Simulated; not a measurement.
**BNH₃ClO: molecular dynamics (part 1 of 4)**

The run: molecular dynamics of BNH₃ClO. Method and program: RKS PBE0-D4/def2-SVP.

It belongs to a series of runs on one base structure; here: dynamics from the start.

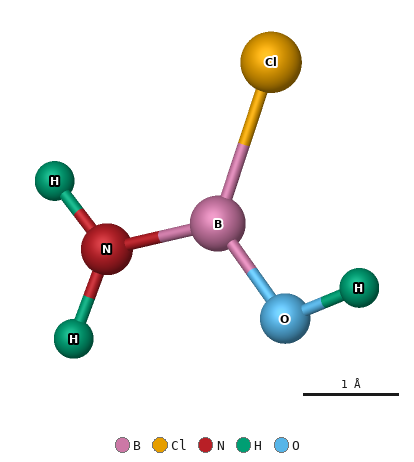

**Figure 1.** The input geometry (ball-and-stick view, seen at a tilt). Bond lengths as drawn: B–Cl 1.79 Å, B–N 1.40 Å, B–O 1.36 Å, H–N 1.01 Å and H–O 0.96 Å.

**Input**
```yaml
crystal:
  periodic: [false, false, false]
  atoms:
    - { symbol: B, position_ang: [0.05863, -0.1042, -0.109349] }
    - { symbol: Cl, position_ang: [-0.139366, 0.53284, 1.556159] }
    - { symbol: "N", position_ang: [1.300537, 0.011636, -0.73668] }
    - { symbol: H, position_ang: [1.451715, -0.33351, -1.67455] }
    - { symbol: H, position_ang: [2.099747, 0.44164, -0.29718] }
    - { symbol: O, position_ang: [-0.992888, -0.689371, -0.739332] }
    - { symbol: H, position_ang: [-1.785374, -0.705736, -0.195569] }
basis:
  gaussian: { orbitals: def2-SVP }
hamiltonian:
  xc: pbe0
  dispersion: d4
md:
  timestep: 0.25
  n_steps: 250
  ensemble: nvt_nose_hoover
  temperature: 3000.0
  initial_velocities: maxwell_boltzmann
  seed: 925493
  nose_hoover: { tau: 100.0, chain_length: 3 }
  masses: [{ species: H, mass: 3.016 }]
```

Launch command:
```bash
dft run input.yaml --threads 1 --pin off --max-ram 2048MiB --backend cpu --events-out ev --progress --plain --runs-dir out
```

**Output**
```
Engine: dft, aarch64-unknown-linux-gnu
Functional definition: PBE0
  parameter a = 0.25
  parameter kappa = 0.804
  parameter beta = 0.06672455060314922
  exchange = (1 - a)*pbe_x(kappa = kappa, mu = beta*pi^2/3) + a*exact_x
  correlation = pbe_c(beta = beta)
801 factors; integrals over basis functions are off by at most 3.2e-4 eV
mean field evaluation 1: about -16766.1172 eV, gradient 6.0e1 eV
mean field evaluation 2: about -16760.6774 eV, gradient 7.9e1 eV
mean field evaluation 4: about -16772.8303 eV, gradient 1.9e0 eV
mean field evaluation 8: about -16772.8872 eV, gradient 1.5e-1 eV
mean field -16772.88728127 eV, -616.3922385153 hartree, gradient 1.8e-5 eV, S^2 0.000000; 0 other end points of the search recorded, 0 dependent functions left out
the calculation of the forces begins
reference -16772.88730116 eV, -616.3922392464 hartree; 20, 20 occupied and 55, 55 virtual orbitals, 801 factors
md step     0: t =     0.00 fs  T =  3000.0 K  F+E_penalty+E_count = -16772.98629718 eV  E_kin = 1.938900 eV  conserved = -16771.04739720 eV  (25 SCF iters)
these checks for a lower state are left out or cut short: starts, cluster_reference, orbital_swaps, neighbouring_geometries, increment
801 factors; integrals over basis functions are off by at most 3.2e-4 eV
mean field evaluation 16: about -16772.8301 eV, gradient 1.0e0 eV
mean field -16772.88284119 eV, -616.3920753456 hartree, gradient 1.3e-5 eV, S^2 0.000000; 0 other end points of the search recorded, 0 dependent functions left out
the calculation of the forces begins
reference -16772.88286108 eV, -616.3920760762 hartree; 20, 20 occupied and 55, 55 virtual orbitals, 801 factors
md step     1: t =     0.25 fs  T =  2993.1 K  F+E_penalty+E_count = -16772.98178225 eV  E_kin = 1.934437 eV  conserved = -16771.04734574 eV  (31 SCF iters)
[... from here on the SCF iterations and repeated set-up lines of each step are left out, up to the last step ...]
md step     2: t =     0.50 fs  T =  2973.1 K  F+E_penalty+E_count = -16772.96881637 eV  E_kin = 1.921531 eV  conserved = -16771.04728546 eV  (31 SCF iters)
md step     3: t =     0.75 fs  T =  2941.3 K  F+E_penalty+E_count = -16772.94818880 eV  E_kin = 1.900970 eV  conserved = -16771.04721891 eV  (31 SCF iters)
md step     4: t =     1.00 fs  T =  2899.0 K  F+E_penalty+E_count = -16772.92079925 eV  E_kin = 1.873651 eV  conserved = -16771.04714894 eV  (31 SCF iters)
md step     5: t =     1.25 fs  T =  2847.8 K  F+E_penalty+E_count = -16772.88761559 eV  E_kin = 1.840540 eV  conserved = -16771.04707819 eV  (31 SCF iters)
md step     6: t =     1.50 fs  T =  2789.1 K  F+E_penalty+E_count = -16772.84963151 eV  E_kin = 1.802628 eV  conserved = -16771.04700938 eV  (31 SCF iters)
md step     7: t =     1.75 fs  T =  2724.6 K  F+E_penalty+E_count = -16772.80782462 eV  E_kin = 1.760889 eV  conserved = -16771.04694474 eV  (31 SCF iters)
md step     8: t =     2.00 fs  T =  2655.5 K  F+E_penalty+E_count = -16772.76311941 eV  E_kin = 1.716248 eV  conserved = -16771.04688685 eV  (31 SCF iters)
md step     9: t =     2.25 fs  T =  2583.2 K  F+E_penalty+E_count = -16772.71635317 eV  E_kin = 1.669540 eV  conserved = -16771.04683687 eV  (31 SCF iters)
md step    10: t =     2.50 fs  T =  2508.9 K  F+E_penalty+E_count = -16772.66825215 eV  E_kin = 1.621491 eV  conserved = -16771.04679565 eV  (31 SCF iters)
md step    11: t =     2.75 fs  T =  2433.4 K  F+E_penalty+E_count = -16772.61941544 eV  E_kin = 1.572700 eV  conserved = -16771.04676409 eV  (31 SCF iters)
md step    12: t =     3.00 fs  T =  2357.5 K  F+E_penalty+E_count = -16772.57030649 eV  E_kin = 1.523631 eV  conserved = -16771.04674154 eV  (31 SCF iters)
md step    13: t =     3.25 fs  T =  2281.6 K  F+E_penalty+E_count = -16772.52125679 eV  E_kin = 1.474616 eV  conserved = -16771.04672738 eV  (31 SCF iters)
md step    14: t =     3.50 fs  T =  2206.2 K  F+E_penalty+E_count = -16772.47247562 eV  E_kin = 1.425866 eV  conserved = -16771.04672035 eV  (31 SCF iters)
md step    15: t =     3.75 fs  T =  2131.3 K  F+E_penalty+E_count = -16772.42406731 eV  E_kin = 1.377487 eV  conserved = -16771.04671888 eV  (31 SCF iters)
md step    16: t =     4.00 fs  T =  2057.1 K  F+E_penalty+E_count = -16772.37605328 eV  E_kin = 1.329503 eV  conserved = -16771.04672148 eV  (27 SCF iters)
md step    17: t =     4.25 fs  T =  1983.4 K  F+E_penalty+E_count = -16772.32839591 eV  E_kin = 1.281876 eV  conserved = -16771.04672689 eV  (31 SCF iters)
md step    18: t =     4.50 fs  T =  1910.2 K  F+E_penalty+E_count = -16772.28102146 eV  E_kin = 1.234536 eV  conserved = -16771.04673277 eV  (32 SCF iters)
md step    19: t =     4.75 fs  T =  1837.2 K  F+E_penalty+E_count = -16772.23384495 eV  E_kin = 1.187398 eV  conserved = -16771.04673825 eV  (31 SCF iters)
md step    20: t =     5.00 fs  T =  1764.5 K  F+E_penalty+E_count = -16772.18678776 eV  E_kin = 1.140385 eV  conserved = -16771.04674223 eV  (24 SCF iters)
md step    21: t =     5.25 fs  T =  1691.8 K  F+E_penalty+E_count = -16772.13979385 eV  E_kin = 1.093441 eV  conserved = -16771.04674404 eV  (24 SCF iters)
md step    22: t =     5.50 fs  T =  1619.3 K  F+E_penalty+E_count = -16772.09284083 eV  E_kin = 1.046544 eV  conserved = -16771.04674322 eV  (24 SCF iters)
md step    23: t =     5.75 fs  T =  1546.8 K  F+E_penalty+E_count = -16772.04594716 eV  E_kin = 0.999713 eV  conserved = -16771.04673959 eV  (24 SCF iters)
md step    24: t =     6.00 fs  T =  1474.6 K  F+E_penalty+E_count = -16771.99917536 eV  E_kin = 0.953010 eV  conserved = -16771.04673308 eV  (25 SCF iters)
md step    25: t =     6.25 fs  T =  1402.7 K  F+E_penalty+E_count = -16771.95263244 eV  E_kin = 0.906541 eV  conserved = -16771.04672388 eV  (24 SCF iters)
md step    26: t =     6.50 fs  T =  1331.4 K  F+E_penalty+E_count = -16771.90646755 eV  E_kin = 0.860456 eV  conserved = -16771.04671225 eV  (25 SCF iters)
md step    27: t =     6.75 fs  T =  1260.9 K  F+E_penalty+E_count = -16771.86086809 eV  E_kin = 0.814940 eV  conserved = -16771.04669854 eV  (25 SCF iters)
md step    28: t =     7.00 fs  T =  1191.7 K  F+E_penalty+E_count = -16771.81605456 eV  E_kin = 0.770214 eV  conserved = -16771.04668300 eV  (25 SCF iters)
md step    29: t =     7.25 fs  T =  1124.1 K  F+E_penalty+E_count = -16771.77227524 eV  E_kin = 0.726525 eV  conserved = -16771.04666617 eV  (24 SCF iters)
md step    30: t =     7.50 fs  T =  1058.6 K  F+E_penalty+E_count = -16771.72979967 eV  E_kin = 0.684142 eV  conserved = -16771.04664836 eV  (24 SCF iters)
md step    31: t =     7.75 fs  T =   995.4 K  F+E_penalty+E_count = -16771.68891277 eV  E_kin = 0.643350 eV  conserved = -16771.04662991 eV  (25 SCF iters)
md step    32: t =     8.00 fs  T =   935.2 K  F+E_penalty+E_count = -16771.64990872 eV  E_kin = 0.604441 eV  conserved = -16771.04661140 eV  (25 SCF iters)
md step    33: t =     8.25 fs  T =   878.4 K  F+E_penalty+E_count = -16771.61308388 eV  E_kin = 0.567711 eV  conserved = -16771.04659303 eV  (26 SCF iters)
md step    34: t =     8.50 fs  T =   825.4 K  F+E_penalty+E_count = -16771.57873073 eV  E_kin = 0.533453 eV  conserved = -16771.04657531 eV  (26 SCF iters)
md step    35: t =     8.75 fs  T =   776.6 K  F+E_penalty+E_count = -16771.54713027 eV  E_kin = 0.501947 eV  conserved = -16771.04655873 eV  (25 SCF iters)
md step    36: t =     9.00 fs  T =   732.6 K  F+E_penalty+E_count = -16771.51854440 eV  E_kin = 0.473453 eV  conserved = -16771.04654378 eV  (26 SCF iters)
md step    37: t =     9.25 fs  T =   693.5 K  F+E_penalty+E_count = -16771.49320774 eV  E_kin = 0.448207 eV  conserved = -16771.04653103 eV  (26 SCF iters)
md step    38: t =     9.50 fs  T =   659.8 K  F+E_penalty+E_count = -16771.47131887 eV  E_kin = 0.426406 eV  conserved = -16771.04652104 eV  (24 SCF iters)
md step    39: t =     9.75 fs  T =   631.6 K  F+E_penalty+E_count = -16771.45303157 eV  E_kin = 0.408203 eV  conserved = -16771.04651435 eV  (24 SCF iters)
md step    40: t =    10.00 fs  T =   609.2 K  F+E_penalty+E_count = -16771.43844627 eV  E_kin = 0.393700 eV  conserved = -16771.04651149 eV  (24 SCF iters)
md step    41: t =    10.25 fs  T =   592.5 K  F+E_penalty+E_count = -16771.42760224 eV  E_kin = 0.382935 eV  conserved = -16771.04651286 eV  (24 SCF iters)
md step    42: t =    10.50 fs  T =   581.6 K  F+E_penalty+E_count = -16771.42047134 eV  E_kin = 0.375881 eV  conserved = -16771.04651875 eV  (25 SCF iters)
md step    43: t =    10.75 fs  T =   576.3 K  F+E_penalty+E_count = -16771.41695387 eV  E_kin = 0.372438 eV  conserved = -16771.04652927 eV  (25 SCF iters)
md step    44: t =    11.00 fs  T =   576.3 K  F+E_penalty+E_count = -16771.41687724 eV  E_kin = 0.372435 eV  conserved = -16771.04654432 eV  (25 SCF iters)
md step    45: t =    11.25 fs  T =   581.2 K  F+E_penalty+E_count = -16771.41999818 eV  E_kin = 0.375629 eV  conserved = -16771.04656356 eV  (24 SCF iters)
md step    46: t =    11.50 fs  T =   590.6 K  F+E_penalty+E_count = -16771.42600862 eV  E_kin = 0.381715 eV  conserved = -16771.04658633 eV  (25 SCF iters)
md step    47: t =    11.75 fs  T =   603.9 K  F+E_penalty+E_count = -16771.43454602 eV  E_kin = 0.390330 eV  conserved = -16771.04661185 eV  (25 SCF iters)
md step    48: t =    12.00 fs  T =   620.6 K  F+E_penalty+E_count = -16771.44520695 eV  E_kin = 0.401074 eV  conserved = -16771.04663888 eV  (24 SCF iters)
md step    49: t =    12.25 fs  T =   639.8 K  F+E_penalty+E_count = -16771.45756501 eV  E_kin = 0.413523 eV  conserved = -16771.04666616 eV  (25 SCF iters)
md step    50: t =    12.50 fs  T =   661.1 K  F+E_penalty+E_count = -16771.47119115 eV  E_kin = 0.427248 eV  conserved = -16771.04669234 eV  (25 SCF iters)
md step    51: t =    12.75 fs  T =   683.6 K  F+E_penalty+E_count = -16771.48567562 eV  E_kin = 0.441843 eV  conserved = -16771.04671589 eV  (25 SCF iters)
md step    52: t =    13.00 fs  T =   707.0 K  F+E_penalty+E_count = -16771.50065101 eV  E_kin = 0.456942 eV  conserved = -16771.04673546 eV  (25 SCF iters)
md step    53: t =    13.25 fs  T =   730.7 K  F+E_penalty+E_count = -16771.51581378 eV  E_kin = 0.472242 eV  conserved = -16771.04674978 eV  (25 SCF iters)
md step    54: t =    13.50 fs  T =   754.3 K  F+E_penalty+E_count = -16771.53094369 eV  E_kin = 0.487526 eV  conserved = -16771.04675784 eV  (25 SCF iters)
md step    55: t =    13.75 fs  T =   777.8 K  F+E_penalty+E_count = -16771.54591898 eV  E_kin = 0.502672 eV  conserved = -16771.04675901 eV  (25 SCF iters)
md step    56: t =    14.00 fs  T =   801.0 K  F+E_penalty+E_count = -16771.56072581 eV  E_kin = 0.517666 eV  conserved = -16771.04675311 eV  (25 SCF iters)
md step    57: t =    14.25 fs  T =   824.1 K  F+E_penalty+E_count = -16771.57546075 eV  E_kin = 0.532605 eV  conserved = -16771.04674045 eV  (25 SCF iters)
md step    58: t =    14.50 fs  T =   847.4 K  F+E_penalty+E_count = -16771.59032535 eV  E_kin = 0.547691 eV  conserved = -16771.04672194 eV  (24 SCF iters)
md step    59: t =    14.75 fs  T =   871.4 K  F+E_penalty+E_count = -16771.60561213 eV  E_kin = 0.563214 eV  conserved = -16771.04669894 eV  (26 SCF iters)
md step    60: t =    15.00 fs  T =   896.7 K  F+E_penalty+E_count = -16771.62168269 eV  E_kin = 0.579534 eV  conserved = -16771.04667336 eV  (25 SCF iters)
md step    61: t =    15.25 fs  T =   923.8 K  F+E_penalty+E_count = -16771.63893837 eV  E_kin = 0.597052 eV  conserved = -16771.04664745 eV  (24 SCF iters)
md step    62: t =    15.50 fs  T =   953.4 K  F+E_penalty+E_count = -16771.65778580 eV  E_kin = 0.616172 eV  conserved = -16771.04662368 eV  (24 SCF iters)
md step    63: t =    15.75 fs  T =   986.0 K  F+E_penalty+E_count = -16771.67859929 eV  E_kin = 0.637267 eV  conserved = -16771.04660439 eV  (25 SCF iters)
md step    64: t =    16.00 fs  T =  1022.2 K  F+E_penalty+E_count = -16771.70168420 eV  E_kin = 0.660642 eV  conserved = -16771.04659182 eV  (25 SCF iters)
md step    65: t =    16.25 fs  T =  1062.2 K  F+E_penalty+E_count = -16771.72724321 eV  E_kin = 0.686499 eV  conserved = -16771.04658773 eV  (24 SCF iters)
md step    66: t =    16.50 fs  T =  1106.2 K  F+E_penalty+E_count = -16771.75534937 eV  E_kin = 0.714911 eV  conserved = -16771.04659288 eV  (25 SCF iters)
md step    67: t =    16.75 fs  T =  1154.0 K  F+E_penalty+E_count = -16771.78593056 eV  E_kin = 0.745807 eV  conserved = -16771.04660867 eV  (24 SCF iters)
md step    68: t =    17.00 fs  T =  1205.3 K  F+E_penalty+E_count = -16771.81876022 eV  E_kin = 0.778962 eV  conserved = -16771.04663419 eV  (25 SCF iters)
md step    69: t =    17.25 fs  T =  1259.5 K  F+E_penalty+E_count = -16771.85346440 eV  E_kin = 0.814005 eV  conserved = -16771.04666830 eV  (24 SCF iters)
md step    70: t =    17.50 fs  T =  1315.8 K  F+E_penalty+E_count = -16771.88953739 eV  E_kin = 0.850432 eV  conserved = -16771.04670960 eV  (24 SCF iters)
md step    71: t =    17.75 fs  T =  1373.4 K  F+E_penalty+E_count = -16771.92636592 eV  E_kin = 0.887633 eV  conserved = -16771.04675607 eV  (32 SCF iters)
md step    72: t =    18.00 fs  T =  1431.1 K  F+E_penalty+E_count = -16771.96326020 eV  E_kin = 0.924922 eV  conserved = -16771.04680549 eV  (31 SCF iters)
md step    73: t =    18.25 fs  T =  1487.8 K  F+E_penalty+E_count = -16771.99948799 eV  E_kin = 0.961568 eV  conserved = -16771.04685561 eV  (32 SCF iters)
md step    74: t =    18.50 fs  T =  1542.4 K  F+E_penalty+E_count = -16772.03430918 eV  E_kin = 0.996832 eV  conserved = -16771.04690465 eV  (31 SCF iters)
md step    75: t =    18.75 fs  T =  1593.7 K  F+E_penalty+E_count = -16772.06700657 eV  E_kin = 1.029999 eV  conserved = -16771.04695049 eV  (32 SCF iters)
md step    76: t =    19.00 fs  T =  1640.7 K  F+E_penalty+E_count = -16772.09691437 eV  E_kin = 1.060404 eV  conserved = -16771.04699193 eV  (31 SCF iters)
md step    77: t =    19.25 fs  T =  1682.6 K  F+E_penalty+E_count = -16772.12343918 eV  E_kin = 1.087453 eV  conserved = -16771.04702790 eV  (32 SCF iters)
md step    78: t =    19.50 fs  T =  1718.5 K  F+E_penalty+E_count = -16772.14607628 eV  E_kin = 1.110639 eV  conserved = -16771.04705790 eV  (26 SCF iters)
md step    79: t =    19.75 fs  T =  1747.7 K  F+E_penalty+E_count = -16772.16441945 eV  E_kin = 1.129554 eV  conserved = -16771.04708159 eV  (31 SCF iters)
md step    80: t =    20.00 fs  T =  1769.9 K  F+E_penalty+E_count = -16772.17816650 eV  E_kin = 1.143896 eV  conserved = -16771.04709885 eV  (31 SCF iters)
md step    81: t =    20.25 fs  T =  1784.7 K  F+E_penalty+E_count = -16772.18712109 eV  E_kin = 1.153463 eV  conserved = -16771.04710975 eV  (32 SCF iters)
md step    82: t =    20.50 fs  T =  1792.0 K  F+E_penalty+E_count = -16772.19119172 eV  E_kin = 1.158163 eV  conserved = -16771.04711427 eV  (32 SCF iters)
md step    83: t =    20.75 fs  T =  1791.7 K  F+E_penalty+E_count = -16772.19039003 eV  E_kin = 1.158005 eV  conserved = -16771.04711274 eV  (32 SCF iters)
md step    84: t =    21.00 fs  T =  1784.1 K  F+E_penalty+E_count = -16772.18482758 eV  E_kin = 1.153096 eV  conserved = -16771.04710533 eV  (31 SCF iters)
md step    85: t =    21.25 fs  T =  1769.5 K  F+E_penalty+E_count = -16772.17471328 eV  E_kin = 1.143643 eV  conserved = -16771.04709207 eV  (31 SCF iters)
md step    86: t =    21.50 fs  T =  1748.3 K  F+E_penalty+E_count = -16772.16035155 eV  E_kin = 1.129948 eV  conserved = -16771.04707297 eV  (31 SCF iters)
md step    87: t =    21.75 fs  T =  1721.2 K  F+E_penalty+E_count = -16772.14214093 eV  E_kin = 1.112408 eV  conserved = -16771.04704798 eV  (31 SCF iters)
md step    88: t =    22.00 fs  T =  1688.9 K  F+E_penalty+E_count = -16772.12057314 eV  E_kin = 1.091511 eV  conserved = -16771.04701707 eV  (31 SCF iters)
md step    89: t =    22.25 fs  T =  1652.2 K  F+E_penalty+E_count = -16772.09623197 eV  E_kin = 1.067841 eV  conserved = -16771.04698030 eV  (31 SCF iters)
md step    90: t =    22.50 fs  T =  1612.4 K  F+E_penalty+E_count = -16772.06979088 eV  E_kin = 1.042067 eV  conserved = -16771.04693782 eV  (32 SCF iters)
md step    91: t =    22.75 fs  T =  1570.4 K  F+E_penalty+E_count = -16772.04200833 eV  E_kin = 1.014948 eV  conserved = -16771.04689011 eV  (31 SCF iters)
md step    92: t =    23.00 fs  T =  1527.6 K  F+E_penalty+E_count = -16772.01371920 eV  E_kin = 0.987317 eV  conserved = -16771.04683784 eV  (25 SCF iters)
md step    93: t =    23.25 fs  T =  1485.5 K  F+E_penalty+E_count = -16771.98582155 eV  E_kin = 0.960071 eV  conserved = -16771.04678215 eV  (24 SCF iters)
md step    94: t =    23.50 fs  T =  1445.4 K  F+E_penalty+E_count = -16771.95925729 eV  E_kin = 0.934150 eV  conserved = -16771.04672460 eV  (24 SCF iters)
md step    95: t =    23.75 fs  T =  1408.8 K  F+E_penalty+E_count = -16771.93498668 eV  E_kin = 0.910513 eV  conserved = -16771.04666741 eV  (24 SCF iters)
md step    96: t =    24.00 fs  T =  1377.2 K  F+E_penalty+E_count = -16771.91395547 eV  E_kin = 0.890105 eV  conserved = -16771.04661285 eV  (27 SCF iters)
md step    97: t =    24.25 fs  T =  1352.0 K  F+E_penalty+E_count = -16771.89705721 eV  E_kin = 0.873820 eV  conserved = -16771.04656344 eV  (24 SCF iters)
md step    98: t =    24.50 fs  T =  1334.5 K  F+E_penalty+E_count = -16771.88509133 eV  E_kin = 0.862457 eV  conserved = -16771.04652234 eV  (24 SCF iters)
md step    99: t =    24.75 fs  T =  1325.5 K  F+E_penalty+E_count = -16771.87871762 eV  E_kin = 0.856675 eV  conserved = -16771.04649227 eV  (24 SCF iters)
md step   100: t =    25.00 fs  T =  1325.9 K  F+E_penalty+E_count = -16771.87841314 eV  E_kin = 0.856953 eV  conserved = -16771.04647627 eV  (24 SCF iters)
md step   101: t =    25.25 fs  T =  1336.1 K  F+E_penalty+E_count = -16771.88443055 eV  E_kin = 0.863546 eV  conserved = -16771.04647602 eV  (24 SCF iters)
md step   102: t =    25.50 fs  T =  1356.1 K  F+E_penalty+E_count = -16771.89676707 eV  E_kin = 0.876453 eV  conserved = -16771.04649327 eV  (24 SCF iters)
md step   103: t =    25.75 fs  T =  1385.4 K  F+E_penalty+E_count = -16771.91514190 eV  E_kin = 0.895397 eV  conserved = -16771.04652871 eV  (25 SCF iters)
md step   104: t =    26.00 fs  T =  1423.2 K  F+E_penalty+E_count = -16771.93898889 eV  E_kin = 0.919817 eV  conserved = -16771.04658196 eV  (23 SCF iters)
md step   105: t =    26.25 fs  T =  1468.2 K  F+E_penalty+E_count = -16771.96746518 eV  E_kin = 0.948876 eV  conserved = -16771.04665103 eV  (25 SCF iters)
md step   106: t =    26.50 fs  T =  1518.6 K  F+E_penalty+E_count = -16771.99947963 eV  E_kin = 0.981488 eV  conserved = -16771.04673344 eV  (31 SCF iters)
md step   107: t =    26.75 fs  T =  1572.6 K  F+E_penalty+E_count = -16772.03373733 eV  E_kin = 1.016363 eV  conserved = -16771.04682534 eV  (31 SCF iters)
md step   108: t =    27.00 fs  T =  1627.8 K  F+E_penalty+E_count = -16772.06880183 eV  E_kin = 1.052073 eV  conserved = -16771.04692114 eV  (32 SCF iters)
md step   109: t =    27.25 fs  T =  1682.1 K  F+E_penalty+E_count = -16772.10317439 eV  E_kin = 1.087125 eV  conserved = -16771.04701596 eV  (31 SCF iters)
md step   110: t =    27.50 fs  T =  1733.0 K  F+E_penalty+E_count = -16772.13537928 eV  E_kin = 1.120047 eV  conserved = -16771.04710355 eV  (31 SCF iters)
md step   111: t =    27.75 fs  T =  1778.6 K  F+E_penalty+E_count = -16772.16405763 eV  E_kin = 1.149484 eV  conserved = -16771.04717782 eV  (31 SCF iters)
md step   112: t =    28.00 fs  T =  1816.9 K  F+E_penalty+E_count = -16772.18805907 eV  E_kin = 1.174290 eV  conserved = -16771.04723384 eV  (31 SCF iters)
md step   113: t =    28.25 fs  T =  1846.8 K  F+E_penalty+E_count = -16772.20652219 eV  E_kin = 1.193603 eV  conserved = -16771.04726699 eV  (31 SCF iters)
md step   114: t =    28.50 fs  T =  1867.4 K  F+E_penalty+E_count = -16772.21894015 eV  E_kin = 1.206915 eV  conserved = -16771.04727500 eV  (31 SCF iters)
md step   115: t =    28.75 fs  T =  1878.5 K  F+E_penalty+E_count = -16772.22519817 eV  E_kin = 1.214106 eV  conserved = -16771.04725733 eV  (31 SCF iters)
md step   116: t =    29.00 fs  T =  1880.6 K  F+E_penalty+E_count = -16772.22557982 eV  E_kin = 1.215454 eV  conserved = -16771.04721584 eV  (26 SCF iters)
md step   117: t =    29.25 fs  T =  1874.7 K  F+E_penalty+E_count = -16772.22073593 eV  E_kin = 1.211601 eV  conserved = -16771.04715489 eV  (30 SCF iters)
md step   118: t =    29.50 fs  T =  1862.1 K  F+E_penalty+E_count = -16772.21161589 eV  E_kin = 1.203487 eV  conserved = -16771.04708102 eV  (30 SCF iters)
md step   119: t =    29.75 fs  T =  1844.7 K  F+E_penalty+E_count = -16772.19936603 eV  E_kin = 1.192247 eV  conserved = -16771.04700237 eV  (30 SCF iters)
```

The PBE0-D4/def2-SVP dynamics run behind this (7 atoms in its input) took 10 min of wall time on one thread of Arm Neoverse V1, with a peak memory of 0.16 GiB. The host was shared, and the program was a development build.
